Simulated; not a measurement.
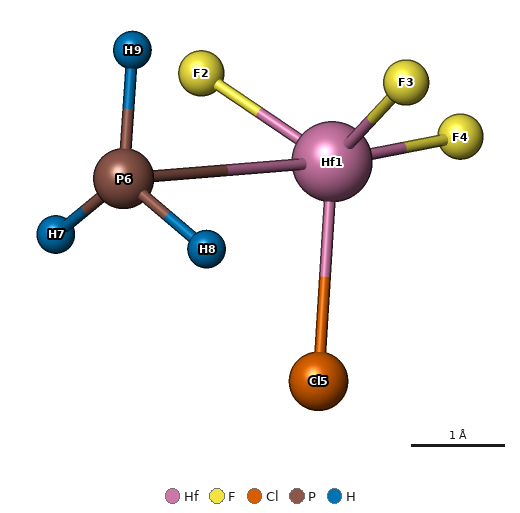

*The structure as given in the input (ball-and-stick view, seen at a tilt; atoms are numbered from 1 in the order of the input). Sticks mark near contacts.*

Bond lengths as drawn: Cl–Hf 2.38 Å, F–Hf 1.91 to 1.92 Å, Hf–P 3.07 Å and H–P 1.39 Å.

## Molecular dynamics, with input and output: HfPH$_{3}$ClF$_{3}$ (part 1 of 4)

System: HfPH$_{3}$ClF$_{3}$.
Method: RKS r2SCAN/def2-SVP.

It belongs to a series of runs on one base structure; here: dynamics from the highest image of the converged band. Figures and captions count atoms from 1; the log counts them from 0 in places.

The program's output
```
Engine: dft, aarch64-unknown-linux-gnu
Functional definition: r2SCAN
  parameter k0 = 0.174
  parameter k1 = 0.065
  parameter a1 = 4.9479
  exchange = r2scan_x(k0 = k0, k1 = k1, a1 = a1)
  correlation = r2scan_c
1334 factors; their error is unknown
mean field evaluation 1: about -31302.3784 eV, gradient 6.1e1 eV
mean field evaluation 2: about -31254.4080 eV, gradient 1.8e2 eV
mean field evaluation 4: about -31308.1850 eV, gradient 8.4e0 eV
mean field evaluation 8: about -31308.3360 eV, gradient 2.3e-1 eV
mean field evaluation 16: about -31308.2427 eV, gradient 1.7e-4 eV
mean field -31308.24270349 eV, -1150.5566978641 hartree, gradient 6.5e-5 eV, S^2 0.000000; 0 other end points of the search recorded, 0 dependent functions left out
the calculation of the forces begins
reference -31308.24273068 eV, -1150.5566988634 hartree; 37, 37 occupied and 88, 88 virtual orbitals, 1334 factors
md step     0: t =     0.00 fs  T =   300.0 K  F+E_penalty+E_count = -31308.24270349 eV  E_kin = 0.271446 eV  conserved = -31307.97125749 eV  (28 SCF iters)
these checks for a lower state are left out or cut short: starts, cluster_reference, orbital_swaps, neighbouring_geometries, increment
1334 factors; their error is unknown
mean field -31308.23495602 eV, -1150.5564131499 hartree, gradient 6.3e-6 eV, S^2 0.000000; 0 other end points of the search recorded, 0 dependent functions left out
the calculation of the forces begins
reference -31308.23498324 eV, -1150.5564141500 hartree; 37, 37 occupied and 88, 88 virtual orbitals, 1334 factors
md step     1: t =     0.50 fs  T =   291.5 K  F+E_penalty+E_count = -31308.23495602 eV  E_kin = 0.263723 eV  conserved = -31307.97123262 eV  (32 SCF iters)
[... from here on the SCF iterations and repeated set-up lines of each step are left out, up to the last step ...]
md step     2: t =     1.00 fs  T =   267.3 K  F+E_penalty+E_count = -31308.21281810 eV  E_kin = 0.241864 eV  conserved = -31307.97095444 eV  (32 SCF iters)
md step     3: t =     1.50 fs  T =   232.7 K  F+E_penalty+E_count = -31308.18102266 eV  E_kin = 0.210563 eV  conserved = -31307.97045920 eV  (32 SCF iters)
md step     4: t =     2.00 fs  T =   196.4 K  F+E_penalty+E_count = -31308.14756659 eV  E_kin = 0.177689 eV  conserved = -31307.96987784 eV  (32 SCF iters)
md step     5: t =     2.50 fs  T =   168.2 K  F+E_penalty+E_count = -31308.12162655 eV  E_kin = 0.152219 eV  conserved = -31307.96940729 eV  (32 SCF iters)
md step     6: t =     3.00 fs  T =   156.2 K  F+E_penalty+E_count = -31308.11054860 eV  E_kin = 0.141322 eV  conserved = -31307.96922622 eV  (32 SCF iters)
md step     7: t =     3.50 fs  T =   163.3 K  F+E_penalty+E_count = -31308.11714510 eV  E_kin = 0.147739 eV  conserved = -31307.96940629 eV  (33 SCF iters)
md step     8: t =     4.00 fs  T =   186.5 K  F+E_penalty+E_count = -31308.13862076 eV  E_kin = 0.168748 eV  conserved = -31307.96987252 eV  (32 SCF iters)
md step     9: t =     4.50 fs  T =   218.0 K  F+E_penalty+E_count = -31308.16769611 eV  E_kin = 0.197251 eV  conserved = -31307.97044519 eV  (32 SCF iters)
md step    10: t =     5.00 fs  T =   248.0 K  F+E_penalty+E_count = -31308.19532138 eV  E_kin = 0.224391 eV  conserved = -31307.97093009 eV  (32 SCF iters)
md step    11: t =     5.50 fs  T =   268.0 K  F+E_penalty+E_count = -31308.21364997 eV  E_kin = 0.242450 eV  conserved = -31307.97119994 eV  (33 SCF iters)
md step    12: t =     6.00 fs  T =   272.8 K  F+E_penalty+E_count = -31308.21806900 eV  E_kin = 0.246848 eV  conserved = -31307.97122075 eV  (33 SCF iters)
md step    13: t =     6.50 fs  T =   261.7 K  F+E_penalty+E_count = -31308.20782878 eV  E_kin = 0.236796 eV  conserved = -31307.97103239 eV  (33 SCF iters)
md step    14: t =     7.00 fs  T =   237.4 K  F+E_penalty+E_count = -31308.18550792 eV  E_kin = 0.214794 eV  conserved = -31307.97071403 eV  (33 SCF iters)
md step    15: t =     7.50 fs  T =   205.0 K  F+E_penalty+E_count = -31308.15584199 eV  E_kin = 0.185494 eV  conserved = -31307.97034829 eV  (34 SCF iters)
md step    16: t =     8.00 fs  T =   170.7 K  F+E_penalty+E_count = -31308.12443719 eV  E_kin = 0.154434 eV  conserved = -31307.97000356 eV  (33 SCF iters)
md step    17: t =     8.50 fs  T =   140.3 K  F+E_penalty+E_count = -31308.09667337 eV  E_kin = 0.126946 eV  conserved = -31307.96972747 eV  (29 SCF iters)
md step    18: t =     9.00 fs  T =   118.7 K  F+E_penalty+E_count = -31308.07690926 eV  E_kin = 0.107359 eV  conserved = -31307.96954980 eV  (34 SCF iters)
md step    19: t =     9.50 fs  T =   108.8 K  F+E_penalty+E_count = -31308.06797259 eV  E_kin = 0.098487 eV  conserved = -31307.96948597 eV  (33 SCF iters)
md step    20: t =    10.00 fs  T =   112.0 K  F+E_penalty+E_count = -31308.07088164 eV  E_kin = 0.101340 eV  conserved = -31307.96954166 eV  (33 SCF iters)
md step    21: t =    10.50 fs  T =   127.1 K  F+E_penalty+E_count = -31308.08474694 eV  E_kin = 0.115034 eV  conserved = -31307.96971313 eV  (34 SCF iters)
md step    22: t =    11.00 fs  T =   151.3 K  F+E_penalty+E_count = -31308.10684059 eV  E_kin = 0.136854 eV  conserved = -31307.96998629 eV  (33 SCF iters)
md step    23: t =    11.50 fs  T =   179.6 K  F+E_penalty+E_count = -31308.13285394 eV  E_kin = 0.162522 eV  conserved = -31307.97033181 eV  (33 SCF iters)
md step    24: t =    12.00 fs  T =   206.3 K  F+E_penalty+E_count = -31308.15740140 eV  E_kin = 0.186700 eV  conserved = -31307.97070130 eV  (33 SCF iters)
md step    25: t =    12.50 fs  T =   225.2 K  F+E_penalty+E_count = -31308.17482882 eV  E_kin = 0.203805 eV  conserved = -31307.97102388 eV  (33 SCF iters)
md step    26: t =    13.00 fs  T =   231.1 K  F+E_penalty+E_count = -31308.18034684 eV  E_kin = 0.209133 eV  conserved = -31307.97121419 eV  (33 SCF iters)
md step    27: t =    13.50 fs  T =   221.2 K  F+E_penalty+E_count = -31308.17135579 eV  E_kin = 0.200164 eV  conserved = -31307.97119215 eV  (33 SCF iters)
md step    28: t =    14.00 fs  T =   196.4 K  F+E_penalty+E_count = -31308.14863357 eV  E_kin = 0.177715 eV  conserved = -31307.97091832 eV  (34 SCF iters)
md step    29: t =    14.50 fs  T =   161.8 K  F+E_penalty+E_count = -31308.11685962 eV  E_kin = 0.146430 eV  conserved = -31307.97042963 eV  (34 SCF iters)
md step    30: t =    15.00 fs  T =   126.1 K  F+E_penalty+E_count = -31308.08394367 eV  E_kin = 0.114087 eV  conserved = -31307.96985622 eV  (32 SCF iters)
md step    31: t =    15.50 fs  T =    99.0 K  F+E_penalty+E_count = -31308.05895237 eV  E_kin = 0.089560 eV  conserved = -31307.96939267 eV  (32 SCF iters)
md step    32: t =    16.00 fs  T =    88.3 K  F+E_penalty+E_count = -31308.04913409 eV  E_kin = 0.079920 eV  conserved = -31307.96921401 eV  (33 SCF iters)
md step    33: t =    16.50 fs  T =    97.1 K  F+E_penalty+E_count = -31308.05727213 eV  E_kin = 0.087883 eV  conserved = -31307.96938876 eV  (32 SCF iters)
md step    34: t =    17.00 fs  T =   122.5 K  F+E_penalty+E_count = -31308.08065357 eV  E_kin = 0.110811 eV  conserved = -31307.96984259 eV  (32 SCF iters)
md step    35: t =    17.50 fs  T =   156.7 K  F+E_penalty+E_count = -31308.11218171 eV  E_kin = 0.141781 eV  conserved = -31307.97040047 eV  (31 SCF iters)
md step    36: t =    18.00 fs  T =   190.3 K  F+E_penalty+E_count = -31308.14302116 eV  E_kin = 0.172147 eV  conserved = -31307.97087453 eV  (32 SCF iters)
md step    37: t =    18.50 fs  T =   214.8 K  F+E_penalty+E_count = -31308.16547735 eV  E_kin = 0.194335 eV  conserved = -31307.97114269 eV  (34 SCF iters)
md step    38: t =    19.00 fs  T =   225.2 K  F+E_penalty+E_count = -31308.17495366 eV  E_kin = 0.203782 eV  conserved = -31307.97117117 eV  (33 SCF iters)
md step    39: t =    19.50 fs  T =   220.6 K  F+E_penalty+E_count = -31308.17057195 eV  E_kin = 0.199575 eV  conserved = -31307.97099694 eV  (33 SCF iters)
md step    40: t =    20.00 fs  T =   203.3 K  F+E_penalty+E_count = -31308.15468118 eV  E_kin = 0.183986 eV  conserved = -31307.97069487 eV  (33 SCF iters)
md step    41: t =    20.50 fs  T =   178.4 K  F+E_penalty+E_count = -31308.13175312 eV  E_kin = 0.161410 eV  conserved = -31307.97034340 eV  (33 SCF iters)
md step    42: t =    21.00 fs  T =   151.6 K  F+E_penalty+E_count = -31308.10716158 eV  E_kin = 0.137154 eV  conserved = -31307.97000788 eV  (33 SCF iters)
md step    43: t =    21.50 fs  T =   128.6 K  F+E_penalty+E_count = -31308.08613351 eV  E_kin = 0.116399 eV  conserved = -31307.96973457 eV  (32 SCF iters)
md step    44: t =    22.00 fs  T =   114.3 K  F+E_penalty+E_count = -31308.07297867 eV  E_kin = 0.103426 eV  conserved = -31307.96955291 eV  (33 SCF iters)
md step    45: t =    22.50 fs  T =   111.7 K  F+E_penalty+E_count = -31308.07058582 eV  E_kin = 0.101107 eV  conserved = -31307.96947874 eV  (33 SCF iters)
md step    46: t =    23.00 fs  T =   122.3 K  F+E_penalty+E_count = -31308.08013951 eV  E_kin = 0.110621 eV  conserved = -31307.96951811 eV  (33 SCF iters)
md step    47: t =    23.50 fs  T =   145.2 K  F+E_penalty+E_count = -31308.10101394 eV  E_kin = 0.131346 eV  conserved = -31307.96966759 eV  (33 SCF iters)
md step    48: t =    24.00 fs  T =   177.8 K  F+E_penalty+E_count = -31308.13083412 eV  E_kin = 0.160921 eV  conserved = -31307.96991321 eV  (34 SCF iters)
md step    49: t =    24.50 fs  T =   216.1 K  F+E_penalty+E_count = -31308.16572476 eV  E_kin = 0.195498 eV  conserved = -31307.97022630 eV  (33 SCF iters)
md step    50: t =    25.00 fs  T =   254.5 K  F+E_penalty+E_count = -31308.20079829 eV  E_kin = 0.230239 eV  conserved = -31307.97055965 eV  (34 SCF iters)
md step    51: t =    25.50 fs  T =   287.4 K  F+E_penalty+E_count = -31308.23093307 eV  E_kin = 0.260087 eV  conserved = -31307.97084586 eV  (34 SCF iters)
md step    52: t =    26.00 fs  T =   310.4 K  F+E_penalty+E_count = -31308.25184620 eV  E_kin = 0.280841 eV  conserved = -31307.97100498 eV  (34 SCF iters)
md step    53: t =    26.50 fs  T =   320.9 K  F+E_penalty+E_count = -31308.26132665 eV  E_kin = 0.290362 eV  conserved = -31307.97096467 eV  (32 SCF iters)
md step    54: t =    27.00 fs  T =   320.1 K  F+E_penalty+E_count = -31308.26031439 eV  E_kin = 0.289624 eV  conserved = -31307.97069009 eV  (30 SCF iters)
md step    55: t =    27.50 fs  T =   312.9 K  F+E_penalty+E_count = -31308.25335558 eV  E_kin = 0.283137 eV  conserved = -31307.97021892 eV  (32 SCF iters)
md step    56: t =    28.00 fs  T =   307.5 K  F+E_penalty+E_count = -31308.24794806 eV  E_kin = 0.278275 eV  conserved = -31307.96967347 eV  (32 SCF iters)
md step    57: t =    28.50 fs  T =   313.2 K  F+E_penalty+E_count = -31308.25262685 eV  E_kin = 0.283396 eV  conserved = -31307.96923075 eV  (33 SCF iters)
md step    58: t =    29.00 fs  T =   337.3 K  F+E_penalty+E_count = -31308.27426532 eV  E_kin = 0.305213 eV  conserved = -31307.96905255 eV  (32 SCF iters)
md step    59: t =    29.50 fs  T =   382.9 K  F+E_penalty+E_count = -31308.31566107 eV  E_kin = 0.346455 eV  conserved = -31307.96920608 eV  (33 SCF iters)
md step    60: t =    30.00 fs  T =   447.5 K  F+E_penalty+E_count = -31308.37454268 eV  E_kin = 0.404909 eV  conserved = -31307.96963355 eV  (32 SCF iters)
md step    61: t =    30.50 fs  T =   524.1 K  F+E_penalty+E_count = -31308.44444602 eV  E_kin = 0.474260 eV  conserved = -31307.97018572 eV  (32 SCF iters)
md step    62: t =    31.00 fs  T =   603.7 K  F+E_penalty+E_count = -31308.51695530 eV  E_kin = 0.546254 eV  conserved = -31307.97070104 eV  (32 SCF iters)
md step    63: t =    31.50 fs  T =   677.6 K  F+E_penalty+E_count = -31308.58418065 eV  E_kin = 0.613111 eV  conserved = -31307.97106924 eV  (32 SCF iters)
md step    64: t =    32.00 fs  T =   739.6 K  F+E_penalty+E_count = -31308.64049803 eV  E_kin = 0.669247 eV  conserved = -31307.97125141 eV  (32 SCF iters)
md step    65: t =    32.50 fs  T =   786.8 K  F+E_penalty+E_count = -31308.68320325 eV  E_kin = 0.711933 eV  conserved = -31307.97126978 eV  (32 SCF iters)
md step    66: t =    33.00 fs  T =   819.0 K  F+E_penalty+E_count = -31308.71222959 eV  E_kin = 0.741052 eV  conserved = -31307.97117752 eV  (31 SCF iters)
md step    67: t =    33.50 fs  T =   838.1 K  F+E_penalty+E_count = -31308.72935632 eV  E_kin = 0.758327 eV  conserved = -31307.97102969 eV  (32 SCF iters)
md step    68: t =    34.00 fs  T =   847.1 K  F+E_penalty+E_count = -31308.73734177 eV  E_kin = 0.766472 eV  conserved = -31307.97086985 eV  (31 SCF iters)
md step    69: t =    34.50 fs  T =   849.3 K  F+E_penalty+E_count = -31308.73920472 eV  E_kin = 0.768478 eV  conserved = -31307.97072636 eV  (32 SCF iters)
md step    70: t =    35.00 fs  T =   847.8 K  F+E_penalty+E_count = -31308.73772527 eV  E_kin = 0.767109 eV  conserved = -31307.97061665 eV  (33 SCF iters)
md step    71: t =    35.50 fs  T =   845.0 K  F+E_penalty+E_count = -31308.73512895 eV  E_kin = 0.764579 eV  conserved = -31307.97054996 eV  (33 SCF iters)
md step    72: t =    36.00 fs  T =   842.6 K  F+E_penalty+E_count = -31308.73289929 eV  E_kin = 0.762368 eV  conserved = -31307.97053119 eV  (32 SCF iters)
md step    73: t =    36.50 fs  T =   841.2 K  F+E_penalty+E_count = -31308.73168268 eV  E_kin = 0.761121 eV  conserved = -31307.97056157 eV  (31 SCF iters)
md step    74: t =    37.00 fs  T =   840.6 K  F+E_penalty+E_count = -31308.73125523 eV  E_kin = 0.760613 eV  conserved = -31307.97064227 eV  (33 SCF iters)
md step    75: t =    37.50 fs  T =   839.7 K  F+E_penalty+E_count = -31308.73052094 eV  E_kin = 0.759751 eV  conserved = -31307.97076982 eV  (33 SCF iters)
md step    76: t =    38.00 fs  T =   836.2 K  F+E_penalty+E_count = -31308.72757315 eV  E_kin = 0.756636 eV  conserved = -31307.97093720 eV  (31 SCF iters)
md step    77: t =    38.50 fs  T =   827.5 K  F+E_penalty+E_count = -31308.71982837 eV  E_kin = 0.748697 eV  conserved = -31307.97113095 eV  (30 SCF iters)
md step    78: t =    39.00 fs  T =   810.0 K  F+E_penalty+E_count = -31308.70425394 eV  E_kin = 0.732922 eV  conserved = -31307.97133227 eV  (33 SCF iters)
md step    79: t =    39.50 fs  T =   780.5 K  F+E_penalty+E_count = -31308.67770992 eV  E_kin = 0.706198 eV  conserved = -31307.97151240 eV  (32 SCF iters)
md step    80: t =    40.00 fs  T =   735.9 K  F+E_penalty+E_count = -31308.63744503 eV  E_kin = 0.665814 eV  conserved = -31307.97163108 eV  (32 SCF iters)
md step    81: t =    40.50 fs  T =   674.3 K  F+E_penalty+E_count = -31308.58174868 eV  E_kin = 0.610107 eV  conserved = -31307.97164164 eV  (32 SCF iters)
md step    82: t =    41.00 fs  T =   595.9 K  F+E_penalty+E_count = -31308.51070279 eV  E_kin = 0.539207 eV  conserved = -31307.97149535 eV  (32 SCF iters)
md step    83: t =    41.50 fs  T =   503.7 K  F+E_penalty+E_count = -31308.42691551 eV  E_kin = 0.455754 eV  conserved = -31307.97116161 eV  (32 SCF iters)
md step    84: t =    42.00 fs  T =   403.7 K  F+E_penalty+E_count = -31308.33595300 eV  E_kin = 0.365304 eV  conserved = -31307.97064920 eV  (32 SCF iters)
md step    85: t =    42.50 fs  T =   305.2 K  F+E_penalty+E_count = -31308.24614153 eV  E_kin = 0.276119 eV  conserved = -31307.97002243 eV  (32 SCF iters)
md step    86: t =    43.00 fs  T =   219.0 K  F+E_penalty+E_count = -31308.16751509 eV  E_kin = 0.198116 eV  conserved = -31307.96939870 eV  (32 SCF iters)
md step    87: t =    43.50 fs  T =   155.9 K  F+E_penalty+E_count = -31308.10996885 eV  E_kin = 0.141049 eV  conserved = -31307.96891936 eV  (32 SCF iters)
md step    88: t =    44.00 fs  T =   124.2 K  F+E_penalty+E_count = -31308.08107677 eV  E_kin = 0.112377 eV  conserved = -31307.96869999 eV  (32 SCF iters)
md step    89: t =    44.50 fs  T =   127.7 K  F+E_penalty+E_count = -31308.08431527 eV  E_kin = 0.115529 eV  conserved = -31307.96878673 eV  (33 SCF iters)
md step    90: t =    45.00 fs  T =   164.9 K  F+E_penalty+E_count = -31308.11834767 eV  E_kin = 0.149206 eV  conserved = -31307.96914125 eV  (32 SCF iters)
md step    91: t =    45.50 fs  T =   229.8 K  F+E_penalty+E_count = -31308.17759536 eV  E_kin = 0.207934 eV  conserved = -31307.96966168 eV  (32 SCF iters)
md step    92: t =    46.00 fs  T =   313.4 K  F+E_penalty+E_count = -31308.25378961 eV  E_kin = 0.283564 eV  conserved = -31307.97022545 eV  (33 SCF iters)
md step    93: t =    46.50 fs  T =   405.8 K  F+E_penalty+E_count = -31308.33787491 eV  E_kin = 0.367147 eV  conserved = -31307.97072766 eV  (30 SCF iters)
md step    94: t =    47.00 fs  T =   498.0 K  F+E_penalty+E_count = -31308.42166590 eV  E_kin = 0.450562 eV  conserved = -31307.97110393 eV  (31 SCF iters)
md step    95: t =    47.50 fs  T =   583.1 K  F+E_penalty+E_count = -31308.49890037 eV  E_kin = 0.527567 eV  conserved = -31307.97133354 eV  (31 SCF iters)
md step    96: t =    48.00 fs  T =   656.7 K  F+E_penalty+E_count = -31308.56562740 eV  E_kin = 0.594201 eV  conserved = -31307.97142658 eV  (32 SCF iters)
md step    97: t =    48.50 fs  T =   716.9 K  F+E_penalty+E_count = -31308.62009921 eV  E_kin = 0.648689 eV  conserved = -31307.97140975 eV  (32 SCF iters)
md step    98: t =    49.00 fs  T =   763.8 K  F+E_penalty+E_count = -31308.66237696 eV  E_kin = 0.691061 eV  conserved = -31307.97131591 eV  (31 SCF iters)
md step    99: t =    49.50 fs  T =   798.7 K  F+E_penalty+E_count = -31308.69381540 eV  E_kin = 0.722638 eV  conserved = -31307.97117727 eV  (31 SCF iters)
md step   100: t =    50.00 fs  T =   823.9 K  F+E_penalty+E_count = -31308.71654429 eV  E_kin = 0.745524 eV  conserved = -31307.97101994 eV  (33 SCF iters)
md step   101: t =    50.50 fs  T =   842.3 K  F+E_penalty+E_count = -31308.73301797 eV  E_kin = 0.762151 eV  conserved = -31307.97086685 eV  (33 SCF iters)
md step   102: t =    51.00 fs  T =   856.4 K  F+E_penalty+E_count = -31308.74563210 eV  E_kin = 0.774895 eV  conserved = -31307.97073664 eV  (32 SCF iters)
md step   103: t =    51.50 fs  T =   868.4 K  F+E_penalty+E_count = -31308.75640322 eV  E_kin = 0.785759 eV  conserved = -31307.97064380 eV  (30 SCF iters)
md step   104: t =    52.00 fs  T =   879.9 K  F+E_penalty+E_count = -31308.76672033 eV  E_kin = 0.796123 eV  conserved = -31307.97059751 eV  (31 SCF iters)
md step   105: t =    52.50 fs  T =   891.4 K  F+E_penalty+E_count = -31308.77717804 eV  E_kin = 0.806574 eV  conserved = -31307.97060433 eV  (31 SCF iters)
md step   106: t =    53.00 fs  T =   902.7 K  F+E_penalty+E_count = -31308.78746890 eV  E_kin = 0.816803 eV  conserved = -31307.97066630 eV  (31 SCF iters)
md step   107: t =    53.50 fs  T =   912.4 K  F+E_penalty+E_count = -31308.79635507 eV  E_kin = 0.825577 eV  conserved = -31307.97077758 eV  (31 SCF iters)
md step   108: t =    54.00 fs  T =   918.2 K  F+E_penalty+E_count = -31308.80174782 eV  E_kin = 0.830819 eV  conserved = -31307.97092850 eV  (33 SCF iters)
md step   109: t =    54.50 fs  T =   917.1 K  F+E_penalty+E_count = -31308.80089572 eV  E_kin = 0.829798 eV  conserved = -31307.97109781 eV  (32 SCF iters)
md step   110: t =    55.00 fs  T =   905.7 K  F+E_penalty+E_count = -31308.79074301 eV  E_kin = 0.819491 eV  conserved = -31307.97125165 eV  (32 SCF iters)
md step   111: t =    55.50 fs  T =   881.0 K  F+E_penalty+E_count = -31308.76847305 eV  E_kin = 0.797126 eV  conserved = -31307.97134754 eV  (33 SCF iters)
md step   112: t =    56.00 fs  T =   840.9 K  F+E_penalty+E_count = -31308.73219843 eV  E_kin = 0.760860 eV  conserved = -31307.97133815 eV  (29 SCF iters)
```

Cost: the r2SCAN/def2-SVP dynamics run behind this (9 atoms in its input) took 10 min (wall time) on 4 threads of Arm Neoverse V2, with a peak memory of 0.24 GiB. Command: `dft run input.yaml --threads 4 --pin off --max-ram 5120MiB --backend cpu --events-out ev --progress --plain --runs-dir out`. The host was shared, so the time is rough. The program was a development build.
